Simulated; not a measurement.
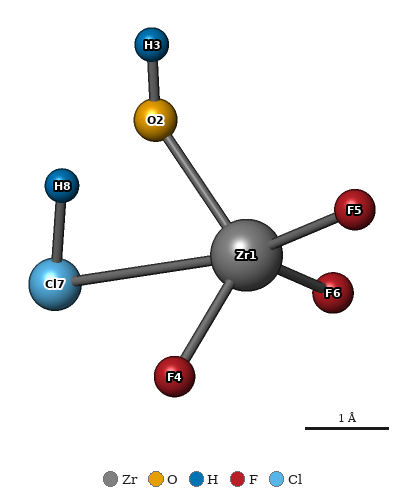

Fig. 1: The input geometry (ball-and-stick view, seen at a tilt; atoms are numbered from 1 in the order of the input). Sticks mark near contacts.

# Nudged elastic band, with input and output: ZrH2ClOF3

- system: ZrH2ClOF3
- method: RKS B3LYP-D4/def2-SVP

It belongs to a series of runs on one base structure; here: band between the two ends. Figures and captions count atoms from 1; the log counts them from 0 in places.

What the program printed:
```
Engine: dft, aarch64-unknown-linux-gnu
Functional definition: B3LYP
  parameter a0 = 0.2
  parameter ax = 0.72
  parameter ac = 0.81
  exchange = (1 - a0 - ax)*slater_x + ax*b88_x + a0*exact_x
  correlation = (1 - ac)*vwn_rpa_c + ac*lyp_c
1188 factors; integrals over basis functions are off by at most 2.8e-4 eV
mean field evaluation 1: about -24020.3891 eV, gradient 8.1e1 eV
mean field evaluation 2: about -23960.3477 eV, gradient 2.0e2 eV
mean field evaluation 4: about -24031.2331 eV, gradient 6.2e0 eV
mean field evaluation 8: about -24031.3434 eV, gradient 2.9e-1 eV
mean field evaluation 16: about -24031.3436 eV, gradient 5.7e-5 eV
mean field -24031.34362147 eV, -883.1355890593 hartree, gradient 2.1e-5 eV, S^2 0.000000; 0 other end points of the search recorded, 0 dependent functions left out
the calculation of the forces begins
reference -24031.34394965 eV, -883.1356011196 hartree; 33, 33 occupied and 82, 82 virtual orbitals, 1188 factors
1191 factors; integrals over basis functions are off by at most 6.4e-4 eV
mean field evaluation 32: about -24032.2088 eV, gradient 5.4e-4 eV
mean field -24032.20882084 eV, -883.1673845498 hartree, gradient 2.6e-5 eV, S^2 0.000000; 0 other end points of the search recorded, 0 dependent functions left out
[... from here on the field's lines of each further geometry are left out, up to the last ...]
NEB iter   1: max|band force component| = 6.170e0 eV/Å  barrier→ = 2.0633 eV  barrier← = 2.9263 eV  Δτ_max = 0.2000 Å  (206 SCF iters)
NEB iter   2: max|band force component| = 2.456e0 eV/Å  barrier→ = 0.6935 eV  barrier← = 1.5565 eV  Δτ_max = 0.1736 Å  (176 SCF iters)
NEB iter   3: max|band force component| = 2.391e0 eV/Å  barrier→ = 0.3771 eV  barrier← = 1.2400 eV  Δτ_max = 0.2000 Å  (164 SCF iters)
NEB iter   4: max|band force component| = 2.021e0 eV/Å  barrier→ = 0.1408 eV  barrier← = 1.0037 eV  Δτ_max = 0.1911 Å  (165 SCF iters)
NEB iter   5: max|band force component| = 1.140e0 eV/Å  barrier→ = 0.1172 eV  barrier← = 0.9801 eV  Δτ_max = 0.1995 Å  (160 SCF iters)
NEB iter   6: max|band force component| = 7.007e-1 eV/Å  barrier→ = 0.0689 eV  barrier← = 0.9318 eV  Δτ_max = 0.1921 Å  (160 SCF iters)
NEB iter   7: max|band force component| = 2.430e0 eV/Å  barrier→ = 0.0727 eV  barrier← = 0.9356 eV  Δτ_max = 0.0996 Å  (161 SCF iters)
NEB iter   8: max|band force component| = 9.861e-1 eV/Å  barrier→ = 0.0722 eV  barrier← = 0.9351 eV  Δτ_max = 0.2000 Å  (155 SCF iters)
NEB iter   9: max|band force component| = 8.427e-1 eV/Å  barrier→ = 0.0865 eV  barrier← = 0.9495 eV  Δτ_max = 0.1315 Å  (160 SCF iters)
NEB iter  10: max|band force component| = 3.818e-1 eV/Å  barrier→ = 0.0812 eV  barrier← = 0.9442 eV  CI = image 1  Δτ_max = 0.1999 Å  (156 SCF iters)
NEB iter  11: max|band force component| = 2.562e0 eV/Å  barrier→ = 0.0862 eV  barrier← = 0.9491 eV  CI = image 1  Δτ_max = 0.1014 Å  (156 SCF iters)
NEB iter  12: max|band force component| = 1.919e-1 eV/Å  barrier→ = 0.0651 eV  barrier← = 0.9281 eV  CI = image 1  Δτ_max = 0.1783 Å  (156 SCF iters)
NEB iter  13: max|band force component| = 3.376e-1 eV/Å  barrier→ = 0.0606 eV  barrier← = 0.9236 eV  CI = image 1  Δτ_max = 0.0888 Å  (158 SCF iters)
NEB iter  14: max|band force component| = 1.710e-1 eV/Å  barrier→ = 0.0547 eV  barrier← = 0.9176 eV  CI = image 1  Δτ_max = 0.1014 Å  (161 SCF iters)
NEB iter  15: max|band force component| = 1.058e-1 eV/Å  barrier→ = 0.0482 eV  barrier← = 0.9111 eV  CI = image 1  Δτ_max = 0.0652 Å  (158 SCF iters)
NEB iter  16: max|band force component| = 9.083e-2 eV/Å  barrier→ = 0.0459 eV  barrier← = 0.9088 eV  CI = image 1  Δτ_max = 0.0225 Å  (162 SCF iters)
NEB iter  17: max|band force component| = 5.479e-2 eV/Å  barrier→ = 0.0455 eV  barrier← = 0.9084 eV  CI = image 1  Δτ_max = 0.0803 Å  (146 SCF iters)
NEB iter  18: max|band force component| = 9.072e-2 eV/Å  barrier→ = 0.0453 eV  barrier← = 0.9083 eV  CI = image 1  Δτ_max = 0.0227 Å  (159 SCF iters)
the calculation of the forces begins
reference -24032.19253243 eV, -883.1667859617 hartree; 33, 33 occupied and 82, 82 virtual orbitals, 1189 factors
1189 factors; integrals over basis functions are off by at most 6.9e-4 eV
mean field -24031.29493140 eV, -883.1337997322 hartree, gradient 9.8e-6 eV, S^2 0.000000; 1 other end points of the search recorded, 0 dependent functions left out
the calculation of the forces begins
reference -24031.29525785 eV, -883.1338117288 hartree; 33, 33 occupied and 82, 82 virtual orbitals, 1189 factors
NEB iter  19: max|band force component| = 4.918e-2 eV/Å  barrier→ = 0.0452 eV  barrier← = 0.9082 eV  CI = image 1  Δτ_max = 0.0000 Å  (287 SCF iters)
```

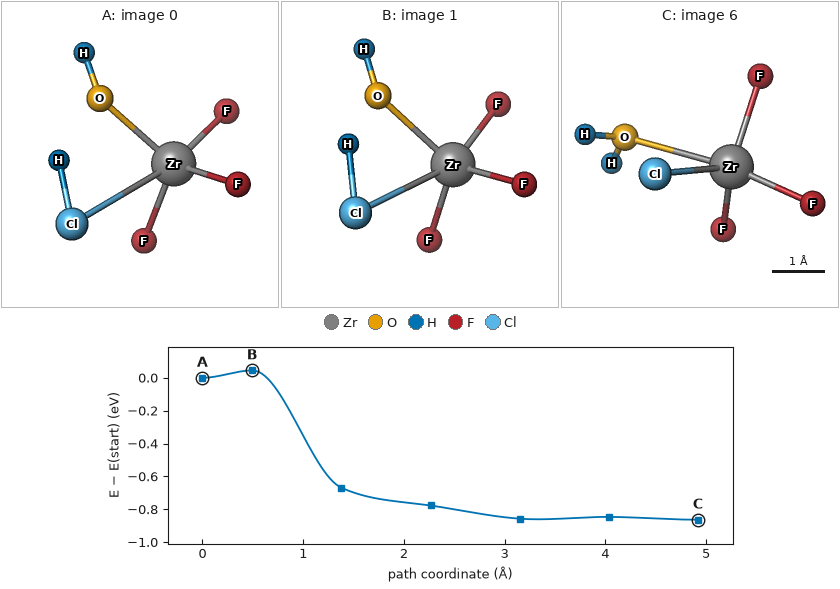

Fig. 2: Images of the last band (counted from 0; ball-and-stick, seen at a tilt) above the energy along the path; the line is a cubic interpolation that uses the forces. The highest image is number 1, 0.045 eV above the start and 0.908 eV above the end (the climbing image); the end lies 0.863 eV below the start. A further maximum stands at image 5, −0.846 eV from the start, so the path isn't one elementary step. The path is 4.92 Å long. The band converged in 19 iterations.

```
Total energy: -24031.59485943 eV, -883.1448218840 hartree
Atom 0 at     0.059513    -0.194086     0.011661 Å, force    -0.001097     0.000358     0.002424 eV/Å
Atom 1 at    -0.117433    -0.250089     2.051349 Å, force    -0.005792     0.009773    -0.011255 eV/Å
Atom 2 at    -0.547845     0.244502     2.759993 Å, force     0.006304    -0.008538     0.006470 eV/Å
Atom 3 at     1.711913     0.367533    -0.750847 Å, force    -0.000347    -0.001395    -0.000482 eV/Å
Atom 4 at    -1.021241     1.357418    -0.207961 Å, force     0.002064    -0.003177     0.000858 eV/Å
Atom 5 at    -0.884719    -1.479580    -1.029203 Å, force     0.001602     0.000513     0.000333 eV/Å
Atom 6 at     1.430286    -2.316778     1.296927 Å, force    -0.003097     0.006112     0.004559 eV/Å
Atom 7 at     0.691923    -1.396723     2.105580 Å, force     0.000363    -0.003646    -0.002906 eV/Å
Dipole moment:    -0.167695     0.132953     0.676939 e Å
this run last wrote the band of iteration 19 to [file]
```

The last band as extended XYZ (Å, eV, eV/Å):
```
8
Properties=species:S:1:pos:R:3:forces:R:3 image=0 energy=-24031.63977
Zr   -0.0214   -0.0783    0.0338    0.0063  -0.0100  -0.0030
O    -0.1829   -0.1581    2.0032   -0.0120   0.0154  -0.0150
H    -0.6121    0.2998    2.7346    0.0046  -0.0004   0.0039
F     1.7159    0.3782   -0.6210   -0.0083  -0.0022   0.0037
F    -1.0665    1.4563   -0.3883   -0.0021   0.0010   0.0077
F    -0.9108   -1.4864   -0.9048    0.0070   0.0050   0.0030
Cl    1.5205   -2.4196    1.2579    0.0063  -0.0103  -0.0050
H     0.8795   -1.6596    2.1222   -0.0018   0.0016   0.0047
8
Properties=species:S:1:pos:R:3:forces:R:3 image=1 energy=-24031.59453
Zr    0.0595   -0.1941    0.0117   -0.0011   0.0004   0.0024
O    -0.1174   -0.2501    2.0513   -0.0058   0.0098  -0.0113
H    -0.5478    0.2445    2.7600    0.0063  -0.0085   0.0065
F     1.7119    0.3675   -0.7508   -0.0003  -0.0014  -0.0005
F    -1.0212    1.3574   -0.2080    0.0021  -0.0032   0.0009
F    -0.8847   -1.4796   -1.0292    0.0016   0.0005   0.0003
Cl    1.4303   -2.3168    1.2969   -0.0031   0.0061   0.0046
H     0.6919   -1.3967    2.1056    0.0004  -0.0036  -0.0029
8
Properties=species:S:1:pos:R:3:forces:R:3 image=2 energy=-24032.30837
Zr    0.2171   -0.4117   -0.0845    0.0238  -0.0660  -0.0528
O    -0.1001   -0.2879    2.1331    0.0132  -0.0076   0.0301
H    -0.5698    0.2742    2.7653    0.0122  -0.0092   0.0029
F     1.6882    0.3927   -0.9749    0.0061  -0.0007  -0.0874
F    -0.9255    1.1354    0.0633    0.0661  -0.1079   0.1267
F    -0.8720   -1.4832   -1.2119    0.0155   0.0164  -0.0835
Cl    1.4697   -2.2650    1.0163    0.0121   0.0196  -0.1364
H     0.4148   -1.0224    2.5309   -0.1490   0.1554   0.2004
8
Properties=species:S:1:pos:R:3:forces:R:3 image=3 energy=-24032.41626
Zr    0.2935   -0.4479   -0.0944    0.0090  -0.0069   0.0059
O    -0.3071   -0.4688    2.1354   -0.0257  -0.0177   0.0017
H    -0.6935    0.2974    2.5858   -0.0179   0.0023  -0.0223
F     1.5256    0.2497   -1.3649   -0.0094  -0.0138  -0.0363
F    -0.6178    1.2185    0.2567    0.0375   0.0185   0.0248
F    -0.9632   -1.5406   -1.0086   -0.0113   0.0028   0.0155
Cl    1.8462   -1.9873    0.9811    0.0367   0.0242  -0.0108
H     0.2387   -0.9889    2.7464   -0.0188  -0.0094   0.0214
8
Properties=species:S:1:pos:R:3:forces:R:3 image=4 energy=-24032.49657
Zr    0.3703   -0.4000   -0.0936    0.0031   0.0039   0.0050
O    -0.4982   -0.6392    2.0928   -0.0096  -0.0112  -0.0031
H    -0.8030    0.1769    2.5185   -0.0070  -0.0099  -0.0056
F     1.3205    0.0953   -1.6676   -0.0101  -0.0127  -0.0181
F    -0.2199    1.3593    0.4163    0.0255   0.0112   0.0071
F    -1.0278   -1.5059   -0.7610   -0.0034   0.0033   0.0156
Cl    2.1234   -1.6329    1.0072    0.0167   0.0190   0.0005
H     0.0572   -1.1214    2.7249   -0.0153  -0.0035  -0.0014
8
Properties=species:S:1:pos:R:3:forces:R:3 image=5 energy=-24032.48568
Zr    0.4304   -0.3085   -0.0887   -0.0051  -0.0044   0.0011
O    -0.3667   -0.5605    2.1204    0.0018   0.0037  -0.0058
H    -1.2205   -0.3168    2.5044    0.0009  -0.0056   0.0035
F     1.1938   -0.1099   -1.8217    0.0013  -0.0002  -0.0013
F     0.0280    1.5215    0.2923    0.0016   0.0009  -0.0002
F    -1.1179   -1.3432   -0.5179    0.0009   0.0030   0.0002
Cl    2.2580   -1.4363    0.9986    0.0019   0.0010  -0.0001
H     0.1172   -1.1142    2.7501   -0.0034   0.0016   0.0025
8
Properties=species:S:1:pos:R:3:forces:R:3 image=6 energy=-24032.50271
Zr    0.4459   -0.2332   -0.0508    0.0075  -0.0048   0.0031
O    -0.4290   -0.5030    2.1374   -0.0015  -0.0098   0.0161
H    -1.2975   -0.9276    2.2110    0.0178   0.0024  -0.0007
F     1.0802   -0.2704   -1.8461    0.0021   0.0002  -0.0005
F     0.3307    1.6400    0.2750    0.0016   0.0016   0.0007
F    -1.2405   -1.1137   -0.3226   -0.0047  -0.0019   0.0011
Cl    2.2752   -1.3520    1.0382   -0.0033   0.0038  -0.0070
H     0.1573   -0.9078    2.7955   -0.0196   0.0085  -0.0129
```

The run was set up as follows.

Input:
```yaml
crystal:
  periodic: [false, false, false]
  atoms:
    - { symbol: Zr, position_ang: [-0.021358, -0.078315, 0.033811] }
    - { symbol: O, position_ang: [-0.182932, -0.158122, 2.003154] }
    - { symbol: H, position_ang: [-0.612083, 0.299768, 2.734587] }
    - { symbol: F, position_ang: [1.715932, 0.378185, -0.62104] }
    - { symbol: F, position_ang: [-1.066476, 1.456324, -0.388312] }
    - { symbol: F, position_ang: [-0.910751, -1.486419, -0.904811] }
    - { symbol: Cl, position_ang: [1.520537, -2.419575, 1.257904] }
    - { symbol: H, position_ang: [0.879529, -1.659648, 2.122206] }
basis:
  gaussian: { orbitals: def2-SVP }
hamiltonian:
  xc: b3lyp
  dispersion: d4
neb:
  order_check: false
  images: 5
  f_tol: 0.05
  max_iterations: 60
  final_atoms:
    - { symbol: Zr, position_ang: [0.44589146, -0.23321394, -0.05079389] }
    - { symbol: O, position_ang: [-0.42895397, -0.50298722, 2.13735931] }
    - { symbol: H, position_ang: [-1.29745064, -0.92763596, 2.21096534] }
    - { symbol: F, position_ang: [1.0801698, -0.27040242, -1.84608231] }
    - { symbol: F, position_ang: [0.33068933, 1.64001648, 0.27502917] }
    - { symbol: F, position_ang: [-1.24049183, -1.11370552, -0.32263527] }
    - { symbol: Cl, position_ang: [2.27524012, -1.35203007, 1.03816404] }
    - { symbol: H, position_ang: [0.15730374, -0.90784335, 2.79549261] }
  initial_path:
    images:
      - { positions_ang: [[-0.021358, -0.078315, 0.033811], [-0.182932, -0.158122, 2.003154], [-0.612083, 0.299768, 2.734587], [1.715932, 0.378185, -0.62104], [-1.066476, 1.456324, -0.388312], [-0.910751, -1.486419, -0.904811], [1.520537, -2.419575, 1.257904], [0.879529, -1.659648, 2.122206]] }
      - { positions_ang: [[-0.01750874, -0.04962449, 0.02479751], [-0.11787967, -0.11192541, 2.14427478], [-0.70554939, 0.09644527, 2.74592879], [1.76101342, 0.2609436, -0.63713824], [-1.03029901, 1.51259257, -0.46744954], [-0.92009125, -1.52628132, -0.82398682], [1.50811154, -2.35578461, 1.1243531], [0.8446011, -1.4941676, 2.12671941]] }
      - { positions_ang: [[-0.01365949, -0.02093398, 0.01578403], [-0.05282734, -0.06572882, 2.28539556], [-0.79901579, -0.10687746, 2.75727059], [1.80609485, 0.14370219, -0.65323647], [-0.99412201, 1.56886114, -0.54658709], [-0.9294315, -1.56614364, -0.74316264], [1.49568609, -2.29199422, 0.9908022], [0.80967319, -1.32868721, 2.13123282]] }
      - { positions_ang: [[-0.00981023, 0.00775653, 0.00677054], [0.01222499, -0.01953223, 2.42651635], [-0.89248218, -0.31020019, 2.76861238], [1.85117627, 0.02646079, -0.66933471], [-0.95794502, 1.62512971, -0.62572463], [-0.93877175, -1.60600596, -0.66233847], [1.48326063, -2.22820384, 0.85725131], [0.77474529, -1.16320681, 2.13574623]] }
      - { positions_ang: [[0.14209033, -0.07256696, -0.01241761], [-0.13483466, -0.18068389, 2.33013067], [-1.02747167, -0.51601211, 2.58273004], [1.59417411, -0.07249361, -1.06158391], [-0.52840024, 1.63009197, -0.32547336], [-1.03934511, -1.44190582, -0.54910407], [1.74725379, -1.93614591, 0.91755555], [0.56893144, -1.07808566, 2.35566169]] }
      - { positions_ang: [[0.2939909, -0.15289045, -0.03160575], [-0.28189432, -0.34183556, 2.23374499], [-1.16246116, -0.72182403, 2.39684769], [1.33717195, -0.17144801, -1.45383311], [-0.09885545, 1.63505422, -0.0252221], [-1.13991847, -1.27780567, -0.43586967], [2.01124696, -1.64408799, 0.97785979], [0.36311759, -0.99296451, 2.57557715]] }
      - { positions_ang: [[0.44589146, -0.23321394, -0.05079389], [-0.42895397, -0.50298722, 2.13735931], [-1.29745064, -0.92763596, 2.21096534], [1.0801698, -0.27040242, -1.84608231], [0.33068933, 1.64001648, 0.27502917], [-1.24049183, -1.11370552, -0.32263527], [2.27524012, -1.35203007, 1.03816404], [0.15730374, -0.90784335, 2.79549261]] }
```

Launch command:
```bash
dft run input.yaml --threads 4 --pin off --max-ram 5120MiB --backend cpu --events-out ev --progress --plain --runs-dir out
```

Key numbers:

| quantity | value |
| --- | --- |
| outcome | converged |
| highest image above the start | 0.045 eV |
| highest image above the end | 0.908 eV |
| hardware | 4 threads of Arm Neoverse V1, 24 GiB of memory available, shared host |
| wall time | 3.5 min (CPU time 13 min) |
| peak memory | 0.29 GiB |

Remarks:

Whether the highest image is a saddle point, and of what order, was not checked.
